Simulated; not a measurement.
**GaB2: from a guess to a relaxed structure**

Aim: relax a trial structure of GaB2 and see where it ends.

Computed with an electronic-structure code (DFT PBE, scalar-relativistic, plane waves, PAW, unless a step's input says otherwise).

**1. The structure to begin with**

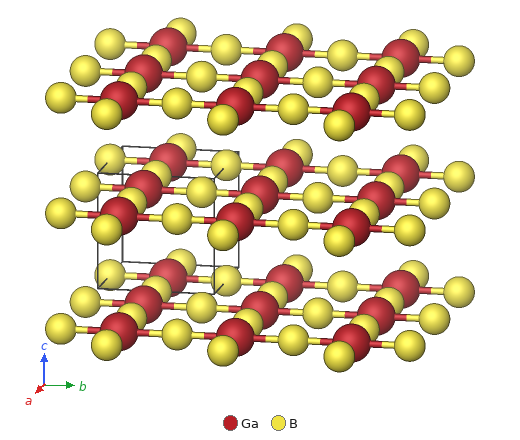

Start, viewed slightly off an axis; gallium red, boron yellow. 3×3×2 cells are drawn. Atoms on the faces are drawn again on the opposite ones.

Coordinates:

```
CELL_PARAMETERS angstrom
3.27767 0.00000 0.00000
0.00000 3.27767 0.00000
0.00000 0.00000 3.27408
ATOMIC_POSITIONS crystal
Ga 0.50000 0.50000 0.00000
B 0.00000 0.50000 0.00000
B 0.50000 0.00000 0.00000
```

The cell is invented: random cell by space group and Wyckoff sites (P4/mmm, No. 123). Its size is a rough estimate.

**2. Probe: one point on a coarse mesh**

Contents of input.yaml:

```yaml
crystal:
  lattice:
    - [3.27767049, 0.0, 0.0]
    - [0.0, 3.27767049, 0.0]
    - [0.0, 0.0, 3.27408398]
  atoms:
    - { symbol: Ga, position: [0.5, 0.5, 0.0] }
    - { symbol: B, position: [0.0, 0.5, 0.0] }
    - { symbol: B, position: [0.5, 0.0, 0.0] }
basis:
  ecutwfc: 420
kpoints:
  mp_grid: { grid: [6, 6, 6] }
hamiltonian:
  xc: pbe
scf:
  occupations: { method: gaussian, width: 0.1 }
  lower_state_search: "off"
output:
  forces: true
  stress: true
  eigenvalues: true
```

Run with:

```console
$ dft run input.yaml --threads 1 --pin off --max-ram 2560MiB --backend cpu --events-out ev --progress --plain --runs-dir out
```

Output, cut to the lines that bear on the results:

```text
[...]
SCF converged after 6 iterations
Free energy (F): -4083.793638 eV
[...]
E sigma→0 (E₀):  -4083.792101 eV
Entropy (-TS):   -0.003074 eV (-1.025 meV/atom)
Fermi energy:    8.794919 eV
[...]
--- Forces (eV/Å), atoms counted from 1 ---
  atom   1  Ga     0.00000000    -0.00000000     0.00000000
  atom   2  B      0.00000000     0.00000000     0.00000000
  atom   3  B      0.00000000    -0.00000000     0.00000000
[...]
--- Stress (GPa, compression-positive) ---
      124.590062       0.000000       0.000000
        0.000000     124.590062       0.000000
        0.000000       0.000000       5.692357
  P = ⅓ Tr σ = 84.9575 GPa (849.575 kbar)
--- Band table (eV; the first three rows and the last of 40) ---
  k-point 0: bands = ["-9.2447", "-8.5295", "-8.3550", "-7.9584", "-7.9584", "-4.9261", "3.5816", "3.5816", "6.2858", "8.9587", "13.1671", "13.4936", "13.8237", "13.8237"]
[...]
```

Wall time 0.69 s (1 thread of INTEL XEON PLATINUM 8581C at 2.30GHz (Emerald Rapids), shared host); peak memory 0.36 GiB.

Read-out: pressure 85.0 GPa, largest force 0.00 eV/Å, gap on this mesh none (metal). A cheap, loose relaxation comes first.

**3. Coarse relaxation**

Changes to input.yaml since step 2:

```diff
@@ -22 +22,6 @@
   eigenvalues: true
+relax:
+  adjacent_minimum: "off"
+  f_tol: 0.04
+  max_steps: 70
+  cell: { stress_tol: 0.4 }
```

Run with:

```console
$ dft run input.yaml --threads 1 --pin off --max-ram 2560MiB --backend cpu --events-out ev --progress --plain --runs-dir out
```

Output:

```text
Warning: RAYON_NUM_THREADS=1 ignored (pool sized by the plan → 1); use --threads N
Engine: dft, x86_64-unknown-linux-gnu
Pseudopotentials: kind: paw
Pseudopotential: Ga, paw, valence charge 13, recommended cutoff 420 eV (normal), Ga.paw
Pseudopotential: B, paw, valence charge 3, recommended cutoff 420 eV (normal), B.paw
Functional definition: PBE
  parameter kappa = 0.804
  parameter beta = 0.06672455060314922
  exchange = pbe_x(kappa = kappa, mu = beta*pi^2/3)
  correlation = pbe_c(beta = beta)
Crystal: 3 atoms, lattice volume = 35.174 Å³
Basis set: ecut = 420 eV, 691 PW (Γ), exchange–correlation on 48×48×48 points (8 copies of the dense FFT grid, shifted against one another)
Bands: 14, of which v1, the nominal top of the filled ones, is band 10 counted from 1 (9 counted from 0)
Symmetry: 16 space group operations
Space group: P4/mmm (ITA 123), of the structure as read, at distance tolerance 3.3e-5 Å
k-points: 40 of 216
Non-local potential: Ga, projectors of the file, l = 0: 2, l = 1: 2, l = 2: 3, l = 3: 1
Non-local potential: B, projectors of the file, l = 0: 2, l = 1: 2, l = 2: 1
PAW form: soft (Blöchl's): semilocal exchange-correlation on the pseudo side does not see the compensation charge
PAW one-centre angular grid: Ga, 590 points (default); XC on 64 Gauss nodes
PAW one-centre angular grid: B, 110 points (default); XC on 64 Gauss nodes
Initial density: superposition of atomic densities (neutral atoms: chi_scale 0, normalization atom), corrected by the library's trained network
Initial wavefunctions: pseudopotential atomic-orbital guess
Functional: x = pbe(κ = 0.804, μ = 0.2195149727645171), c = pbe(β = 0.06672455060314922)
SCF iter   1: F=—  HF=-4083.794698 eV  |F-HF|=—  |Δ(HF+E_count)|=         —  Δρ=7.03e-3  dr2=1.17e-2  ethr=1.77e-3  ⟨swp⟩=5.4  Hψ=3130  notcnv=0
preconditioner: auto → none  [insulator: Δε(μ)=0.108 eV  Ē_g=16.258 eV  σ=0.100 eV  W_gap=0.51  n_scr=6 (ndim 8)  ℏωp=27.3 eV  f_vac=0.004  D(μ)=0.63/eV (n_scr^D=0)  ε∞_Penn≈3.8]
SCF iter   2: F=—  HF=-4083.793005 eV  |F-HF|=—  |Δ(HF+E_count)|=   1.69e-3  Δρ=3.11e-3  dr2=2.29e-3  ethr=6.14e-5  ⟨swp⟩=2.3  Hψ=1233  notcnv=0
SCF iter   3: F=—  HF=-4083.793948 eV  |F-HF|=—  |Δ(HF+E_count)|=   9.44e-4  Δρ=2.04e-3  dr2=7.61e-4  ethr=1.21e-5  ⟨swp⟩=2.0  Hψ=1006  notcnv=0
SCF iter   4: F=—  HF=-4083.793641 eV  |F-HF|=—  |Δ(HF+E_count)|=   3.08e-4  Δρ=1.89e-4  dr2=5.80e-6  ethr=4.00e-6  ⟨swp⟩=2.2  Hψ=903  notcnv=0
SCF iter   5: F=—  HF=-4083.793638 eV  |F-HF|=—  |Δ(HF+E_count)|=   2.85e-6  Δρ=4.77e-5  dr2=6.28e-7  ethr=3.05e-8  ⟨swp⟩=2.2  Hψ=941  notcnv=0
SCF iter   6: F=-4083.793638 eV  HF=-4083.793638 eV  |F-HF|=1.56e-8  |Δ(HF+E_count)|=   2.35e-8  Δρ=1.21e-5  dr2=4.25e-8  ethr=5.26e-10  ⟨swp⟩=8.1  Hψ=2995  notcnv=0
SCF 1 converged in 6 iterations: F = -4083.793638 eV  dr2 = 4.25e-8
relax step   1: F+E_penalty+E_count = -4083.79363784 eV  Δ(F+E_penalty+E_count) = +0.000e0 eV  max|allowed force component| = 3.813e-30 eV/Å  Δτ_max = 0.0000 Å  P = +84.957 GPa  Ω = 35.174 Å³  (6 SCF iters, dr2 threshold 1.00e-7 eV, accepted)
Crystal: 3 atoms, lattice volume = 39.054 Å³
Basis set: ecut = 420 eV, 743 PW (Γ), exchange–correlation on 48×48×48 points (8 copies of the dense FFT grid, shifted against one another)
Initial density: handed on by an earlier stage of this run
Initial wavefunctions: those handed on with the density
iter 1 solved again at ethr=9.57e-4 eV; its pass at ethr=3.10e-3 eV (dr2=1.82e-1 eV) is discarded
SCF iter   1: F=—  HF=-4085.979309 eV  |F-HF|=—  |Δ(HF+E_count)|=         —  Δρ=2.36e-2  dr2=1.83e-1  ethr=9.57e-4  ⟨swp⟩=1.0  Hψ=4132  notcnv=0
preconditioner: auto → none  [metal: Δε(μ)=0.092 eV  Ē_g=15.518 eV  σ=0.100 eV  W_gap=0.48  n_scr=6 (ndim 8)  ℏωp=25.9 eV  f_vac=0.022  D(μ)=0.63/eV (n_scr^D=0)]
SCF iter   2: F=—  HF=-4085.912448 eV  |F-HF|=—  |Δ(HF+E_count)|=   6.69e-2  Δρ=4.45e-3  dr2=9.49e-3  ethr=9.57e-4  ⟨swp⟩=3.0  Hψ=1226  notcnv=0
preconditioner: auto → LDOS  [metal: Δε(μ)=0.064 eV  Ē_g=15.148 eV  σ=0.100 eV  W_gap=0.35  n_scr=6 (ndim 8)  ℏωp=25.9 eV  f_vac=0.015  D(μ)=0.88/eV (n_scr^D=6)  β→1.0]
SCF iter   3: F=—  HF=-4085.907988 eV  |F-HF|=—  |Δ(HF+E_count)|=   4.46e-3  Δρ=4.25e-3  dr2=4.08e-3  ethr=5.00e-5  ⟨swp⟩=2.0  Hψ=1117  notcnv=0
SCF iter   4: F=—  HF=-4085.904861 eV  |F-HF|=—  |Δ(HF+E_count)|=   3.13e-3  Δρ=1.01e-3  dr2=3.73e-4  ethr=2.15e-5  ⟨swp⟩=2.0  Hψ=1098  notcnv=0
SCF iter   5: F=—  HF=-4085.904834 eV  |F-HF|=—  |Δ(HF+E_count)|=   2.62e-5  Δρ=2.33e-4  dr2=2.03e-5  ethr=1.96e-6  ⟨swp⟩=2.2  Hψ=899  notcnv=0
SCF iter   6: F=—  HF=-4085.904850 eV  |F-HF|=—  |Δ(HF+E_count)|=   1.60e-5  Δρ=3.30e-5  dr2=3.12e-7  ethr=1.07e-7  ⟨swp⟩=2.0  Hψ=750  notcnv=0
SCF iter   7: F=-4085.904851 eV  HF=-4085.904851 eV  |F-HF|=3.97e-10  |Δ(HF+E_count)|=   2.08e-7  Δρ=7.38e-6  dr2=2.24e-8  ethr=1.58e-9  ⟨swp⟩=6.3  Hψ=2698  notcnv=0
SCF 2 converged in 7 iterations: F = -4085.904851 eV  dr2 = 2.24e-8
relax step   2: F+E_penalty+E_count = -4085.90485053 eV  Δ(F+E_penalty+E_count) = -2.111e0 eV  max|allowed force component| = 1.696e-29 eV/Å  Δτ_max = 0.0000 Å  P = +48.576 GPa  Ω = 39.054 Å³  energy of the carried Pulay correction = -3.533e-3 eV  (7 SCF iters, dr2 threshold 3.00e-7 eV, accepted)
Crystal: 3 atoms, lattice volume = 43.115 Å³
Basis set: ecut = 420 eV, 843 PW (Γ), exchange–correlation on 48×48×48 points (8 copies of the dense FFT grid, shifted against one another)
iter 1 solved again at ethr=6.54e-4 eV; its pass at ethr=3.10e-3 eV (dr2=1.24e-1 eV) is discarded
SCF iter   1: F=—  HF=-4087.212640 eV  |F-HF|=—  |Δ(HF+E_count)|=         —  Δρ=1.92e-2  dr2=1.24e-1  ethr=6.54e-4  ⟨swp⟩=1.1  Hψ=4322  notcnv=0
preconditioner: auto → LDOS  [insulator: Δε(μ)=0.099 eV  Ē_g=14.636 eV  σ=0.100 eV  W_gap=0.51  n_scr=6 (ndim 8)  ℏωp=24.7 eV  f_vac=0.023  D(μ)=1.31/eV (n_scr^D=6)  ε∞_Penn≈3.8  β→1.0]
SCF iter   2: F=—  HF=-4087.172102 eV  |F-HF|=—  |Δ(HF+E_count)|=   4.05e-2  Δρ=9.17e-3  dr2=1.81e-2  ethr=6.52e-4  ⟨swp⟩=3.0  Hψ=1249  notcnv=0
SCF iter   3: F=—  HF=-4087.169323 eV  |F-HF|=—  |Δ(HF+E_count)|=   2.78e-3  Δρ=5.11e-3  dr2=6.73e-3  ethr=9.55e-5  ⟨swp⟩=3.0  Hψ=1273  notcnv=0
SCF iter   4: F=—  HF=-4087.165075 eV  |F-HF|=—  |Δ(HF+E_count)|=   4.25e-3  Δρ=2.03e-3  dr2=1.26e-3  ethr=3.54e-5  ⟨swp⟩=2.1  Hψ=866  notcnv=0
SCF iter   5: F=—  HF=-4087.164609 eV  |F-HF|=—  |Δ(HF+E_count)|=   4.66e-4  Δρ=3.64e-4  dr2=4.45e-5  ethr=6.64e-6  ⟨swp⟩=2.2  Hψ=931  notcnv=0
SCF iter   6: F=—  HF=-4087.164611 eV  |F-HF|=—  |Δ(HF+E_count)|=   2.04e-6  Δρ=4.86e-5  dr2=1.18e-6  ethr=2.34e-7  ⟨swp⟩=2.1  Hψ=943  notcnv=0
SCF iter   7: F=-4087.164612 eV  HF=-4087.164612 eV  |F-HF|=1.79e-8  |Δ(HF+E_count)|=   4.43e-7  Δρ=1.04e-5  dr2=4.79e-8  ethr=1.58e-9  ⟨swp⟩=7.1  Hψ=3010  notcnv=0
SCF 3 converged in 7 iterations: F = -4087.164612 eV  dr2 = 4.79e-8
relax step   3: F+E_penalty+E_count = -4087.16461154 eV  Δ(F+E_penalty+E_count) = -1.260e0 eV  max|allowed force component| = 2.524e-29 eV/Å  Δτ_max = 0.0000 Å  P = +26.471 GPa  Ω = 43.115 Å³  energy of the carried Pulay correction = -6.858e-3 eV  (7 SCF iters, dr2 threshold 3.00e-7 eV, accepted)
[... from here on, the SCF cycles and remarks between the steps are left out ...]
relax step   4: F+E_penalty+E_count = -4087.90946382 eV  Δ(F+E_penalty+E_count) = -7.449e-1 eV  max|allowed force component| = 1.662e-29 eV/Å  Δτ_max = 0.0000 Å  P = +12.885 GPa  Ω = 45.745 Å³  energy of the carried Pulay correction = -8.834e-3 eV  (7 SCF iters, dr2 threshold 3.00e-7 eV, accepted)
relax step   5: F+E_penalty+E_count = -4088.34524977 eV  Δ(F+E_penalty+E_count) = -4.358e-1 eV  max|allowed force component| = 5.259e-30 eV/Å  Δτ_max = 0.0000 Å  P = +4.348 GPa  Ω = 46.888 Å³  energy of the carried Pulay correction = -9.653e-3 eV  (7 SCF iters, dr2 threshold 3.00e-7 eV, accepted)
relax step   6: F+E_penalty+E_count = -4088.58030830 eV  Δ(F+E_penalty+E_count) = -2.351e-1 eV  max|allowed force component| = 5.259e-30 eV/Å  Δτ_max = 0.0000 Å  P = -0.749 GPa  Ω = 46.329 Å³  energy of the carried Pulay correction = -9.252e-3 eV  (7 SCF iters, dr2 threshold 3.00e-7 eV, accepted)
relax step   7: F+E_penalty+E_count = -4088.77583970 eV  Δ(F+E_penalty+E_count) = -1.955e-1 eV  max|allowed force component| = 2.104e-30 eV/Å  Δτ_max = 0.0000 Å  P = -1.952 GPa  Ω = 44.654 Å³  energy of the carried Pulay correction = -8.024e-3 eV  (6 SCF iters, dr2 threshold 3.00e-7 eV, accepted)
relax step   8: F+E_penalty+E_count = -4088.90454002 eV  Δ(F+E_penalty+E_count) = -1.287e-1 eV  max|allowed force component| = 3.806e-30 eV/Å  Δτ_max = 0.0000 Å  P = -1.479 GPa  Ω = 42.582 Å³  energy of the carried Pulay correction = -6.433e-3 eV  (6 SCF iters, dr2 threshold 3.00e-7 eV, accepted)
relax step   9: F+E_penalty+E_count = -4088.93134454 eV  Δ(F+E_penalty+E_count) = -2.680e-2 eV  max|allowed force component| = 5.916e-30 eV/Å  Δτ_max = 0.0000 Å  P = +1.295 GPa  Ω = 40.357 Å³  energy of the carried Pulay correction = -4.629e-3 eV  (6 SCF iters, dr2 threshold 3.00e-7 eV, accepted)
relax step  10: F+E_penalty+E_count = -4088.93905807 eV  Δ(F+E_penalty+E_count) = -7.714e-3 eV  max|allowed force component| = 1.788e-29 eV/Å  Δτ_max = 0.0000 Å  P = -0.285 GPa  Ω = 41.262 Å³  energy of the carried Pulay correction = -5.375e-3 eV  (6 SCF iters, dr2 threshold 3.00e-7 eV, accepted)
relax step  11: F+E_penalty+E_count = -4088.93965175 eV  Δ(F+E_penalty+E_count) = -5.937e-4 eV  max|allowed force component| = 1.578e-29 eV/Å  Δτ_max = 0.0000 Å  P = +0.069 GPa  Ω = 41.080 Å³  energy of the carried Pulay correction = -5.227e-3 eV  (6 SCF iters, dr2 threshold 3.00e-7 eV, accepted)
relax step  12: F+E_penalty+E_count = -4089.09891652 eV  Δ(F+E_penalty+E_count) = -1.593e-1 eV  max|allowed force component| = 7.889e-30 eV/Å  Δτ_max = 0.0000 Å  P = +4.286 GPa  Ω = 41.080 Å³  stress off target by 6.33e0 GPa  SCF on the basis re-selected at this cell (its energy is not comparable with the rows above)  (7 SCF iters)
relax step  13: F+E_penalty+E_count = -4089.11832553 eV  Δ(F+E_penalty+E_count) = -1.941e-2 eV  max|allowed force component| = 4.470e-30 eV/Å  Δτ_max = 0.0000 Å  P = +2.953 GPa  Ω = 41.563 Å³  energy of the carried Pulay correction = -4.197e-4 eV  (6 SCF iters, dr2 threshold 3.00e-7 eV, accepted)
relax step  14: F+E_penalty+E_count = -4089.13314418 eV  Δ(F+E_penalty+E_count) = -1.482e-2 eV  max|allowed force component| = 1.907e-29 eV/Å  Δτ_max = 0.0000 Å  P = +0.061 GPa  Ω = 42.830 Å³  energy of the carried Pulay correction = -1.656e-3 eV  (6 SCF iters, dr2 threshold 3.00e-7 eV, accepted)
iter 1 solved again at ethr=3.47e-7 eV; its pass at ethr=3.10e-3 eV (dr2=6.58e-5 eV) is discarded
SCF iter   1: F=—  HF=-4089.133516 eV  |F-HF|=—  |Δ(HF+E_count)|=         —  Δρ=4.76e-4  dr2=2.80e-6  ethr=3.47e-7  ⟨swp⟩=3.0  Hψ=4146  notcnv=0
preconditioner: auto → none  [metal: Δε(μ)=0.028 eV  Ē_g=13.352 eV  σ=0.100 eV  W_gap=0.15  n_scr=8 (ndim 8)  ℏωp=24.7 eV  f_vac=0.007  D(μ)=0.88/eV (n_scr^D=4)]
SCF iter   2: F=—  HF=-4089.134530 eV  |F-HF|=—  |Δ(HF+E_count)|=   1.01e-3  Δρ=2.39e-4  dr2=7.27e-7  ethr=1.47e-8  ⟨swp⟩=3.0  Hψ=1010  notcnv=0
SCF iter   3: F=—  HF=-4089.134857 eV  |F-HF|=—  |Δ(HF+E_count)|=   3.27e-4  Δρ=4.66e-5  dr2=3.76e-8  ethr=3.83e-9  ⟨swp⟩=3.0  Hψ=1008  notcnv=0
SCF iter   4: F=—  HF=-4089.134869 eV  |F-HF|=—  |Δ(HF+E_count)|=   1.23e-5  Δρ=6.97e-6  dr2=1.51e-8  ethr=1.98e-10  ⟨swp⟩=2.0  Hψ=944  notcnv=0
iter 5 did not close the SCF: its close was put off for the readings that it lacked (scf_convergence_deferred on its scf_iter line)
SCF iter   5: F=-4089.134869 eV  HF=-4089.134869 eV  |F-HF|=2.38e-9  |Δ(HF+E_count)|=   4.76e-8  Δρ=1.27e-6  dr2=3.92e-10  ethr=7.92e-11  ⟨swp⟩=2.0  Hψ=933  notcnv=0
SCF iter   6: F=-4089.134869 eV  HF=-4089.134869 eV  |F-HF|=8.46e-11  |Δ(HF+E_count)|=   2.45e-9  Δρ=2.61e-7  dr2=2.20e-11  ethr=2.06e-12  ⟨swp⟩=2.3  Hψ=1805  notcnv=0
SCF 15 converged in 6 iterations: F = -4089.134869 eV  dr2 = 2.20e-11
relax step  15: F+E_penalty+E_count = -4089.13486921 eV  Δ(F+E_penalty+E_count) = -1.725e-3 eV  max|allowed force component| = 1.907e-29 eV/Å  Δτ_max = 0.0000 Å  P = +0.059 GPa  Ω = 42.830 Å³  stress off target by 3.03e-1 GPa  SCF on the basis re-selected at this cell (its energy is not comparable with the rows above)  (6 SCF iters)
basis re-selected at this cell: Δ(F+E_penalty+E_count) = -1.725e-3 eV, ΔP = -0.003 GPa vs the last step (what re-selecting the basis moved, of the pressure what is left beyond the Pulay correction that the steps carried, after the strain that the cell walked since its last selection, with what the two solves' SCF thresholds leave and, on support functions, any second-order correction that the steps lacked; it is no measure of the basis error at this ecutwfc). This SCF's stress stands 3.03e-1 GPa from its target on what of the cell is left free (relax.cell.stress_tol is 4.00e-1 GPa) and its largest allowed force component is 1.91e-29 eV/Å (relax.f_tol is 4.00e-2 eV/Å): within both
SCF converged after 6 iterations
Free energy (F): -4089.134869 eV
Harris-Foulkes:  -4089.134869 eV  (|F-HF|=8.46e-11)
Internal energy: -4089.130465 eV  (E = F + TS)
E sigma→0 (E₀):  -4089.132667 eV
Entropy (-TS):   -0.004405 eV (-1.468 meV/atom)
Fermi energy:    6.413450 eV
--- Per-component energies (eV) ---
  E_band       = -68.942143
  E_kinetic    = 195.240504
  E_local      = -2408.451803  (includes V_loc(G=0)·N_el)
  E_nonlocal   = 450.000526
  E_hartree    = 1116.195469
  E_xc         = -128.601110
  E_vxc        = -128.017987  (∫ρ·V_xc dr)
  E_paw        = -2142.131502  (= ΣΔE_a)
  E_vpaw       = -410.104232  (= ΣTr[D̂ρ^β])
  E_aug_tail   = -0.000124  (compensation charges beyond the density's cutoff)
  E_ewald      = -1171.382424
  E_smearing   = -0.004405  (= −TS)
  E_closure    = -0.000000  (closes the sum)
  Σ components = -4089.134869   (vs F -4089.134869, Δ=0.00e0)
--- Forces (eV/Å), atoms counted from 1 ---
  atom   1  Ga     0.00000000     0.00000000     0.00000000
  atom   2  B     -0.00000000     0.00000000    -0.00000000
  atom   3  B      0.00000000     0.00000000     0.00000000
  max |Σ_I F_I| component: 2.71e-29 eV/Å
--- Stress (GPa, compression-positive) ---
        0.239701      -0.000000       0.000000
       -0.000000       0.239701       0.000000
        0.000000       0.000000      -0.303419
  P = ⅓ Tr σ = 0.0587 GPa (0.587 kbar)
--- Band table (eV; the first three rows and the last of 40) ---
  k-point 0: bands = ["-8.9323", "-8.5590", "-8.2628", "-8.1863", "-8.1863", "-5.4249", "1.8758", "2.1255", "2.1255", "6.2784", "8.6728", "8.6728", "12.6648", "14.3356"]
  k-point 1: bands = ["-8.7531", "-8.5298", "-8.2828", "-8.2828", "-8.2491", "-4.8027", "2.3176", "2.6860", "2.6860", "6.7870", "9.0935", "9.0935", "9.5033", "12.4065"]
  k-point 2: bands = ["-8.4718", "-8.4661", "-8.4661", "-8.4121", "-8.2217", "-2.9215", "3.6565", "4.0784", "4.0784", "4.6950", "8.3151", "8.9768", "10.1052", "10.1052"]
  k-point 39: bands = ["-8.5811", "-8.5811", "-8.4337", "-8.2334", "-8.2243", "1.6129", "2.4107", "2.4107", "4.5020", "4.5020", "4.6435", "6.6099", "11.0262", "12.3703"]
--- Relaxed structure (13 steps of the walk, 13 accepted, 2 SCFs on fresh bases) ---
  F+E_penalty+E_count = -4089.13486921 eV   max|allowed force component| = 1.907e-29 eV/Å   (the final SCF, on the basis selected at the relaxed cell)
  cell:  # Å, volume = 42.8297 Å³
    - [4.154194807279275, -2.9200530259788496e-34, 0.0]
    - [2.790607376373602e-33, 4.154194807279275, 0.0]
    - [0.0, 0.0, 2.481824961394126]
  atoms:
    - { symbol: Ga, position: [0.49999999999999994, 0.49999999999999994, 0.0] }
    - { symbol: B, position: [1.3255826202237635e-35, 0.49999999999999994, 0.0] }
    - { symbol: B, position: [0.49999999999999994, -4.192468096789228e-36, 0.0] }
```

Wall time 13 s (1 thread of INTEL XEON PLATINUM 8581C at 2.30GHz (Emerald Rapids), shared host); peak memory 0.39 GiB.

The steps of the relaxation:

```csv
step,E - E(step 1) (eV/cell),largest force component (eV/Å),pressure (GPa),volume (Å³)
1,0.0000,0.0000,84.96,35.17
2,-2.1112,0.0000,48.58,39.05
3,-3.3710,0.0000,26.47,43.12
4,-4.1158,0.0000,12.88,45.75
5,-4.5516,0.0000,4.35,46.89
6,-4.7867,0.0000,-0.75,46.33
7,-4.9822,0.0000,-1.95,44.65
8,-5.1109,0.0000,-1.48,42.58
9,-5.1377,0.0000,1.29,40.36
10,-5.1454,0.0000,-0.28,41.26
11,-5.1460,0.0000,0.07,41.08
12,-5.3053,0.0000,4.29,41.08
13,-5.3247,0.0000,2.95,41.56
14,-5.3395,0.0000,0.06,42.83
15,-5.3412,0.0000,0.06,42.83
```

Step 1 is the start. Steps 12, 15 each repeat the geometry before them on a plane-wave basis chosen anew, so the energy can jump there without any move.

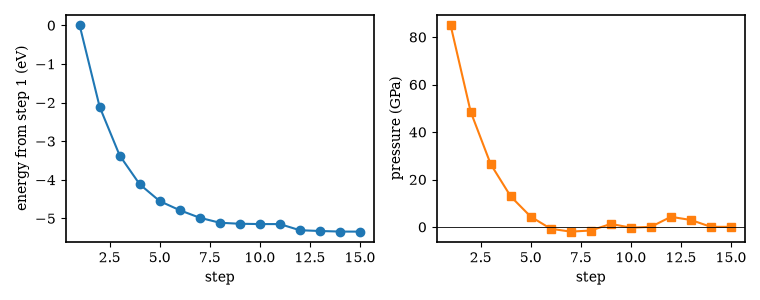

Energy and pressure along the relaxation.

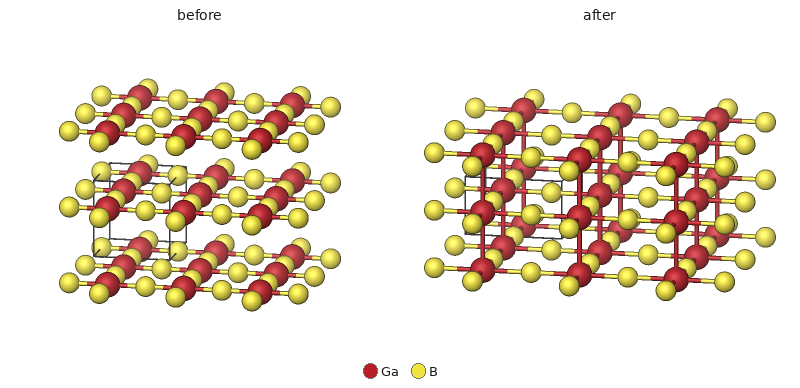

The structure before (left) and after (right) the relaxation, drawn at the same scale.

|  | before | after | change |
| --- | --- | --- | --- |
| a (Å) | 3.278 | 4.154 | +26.7 % |
| b (Å) | 3.278 | 4.154 | +26.7 % |
| c (Å) | 3.274 | 2.482 | -24.2 % |
| volume (Å³/atom) | 11.72 | 14.28 | +21.8 % |
| shortest distance (Å) | 1.639 | 2.077 | +26.7 % |
| space group (0.01 Å) | P4/mmm | P4/mmm | same |

The run keeps the 16 symmetry operations of the start, so it could not have lowered the symmetry.

(Part 1 of 3 ends here.)
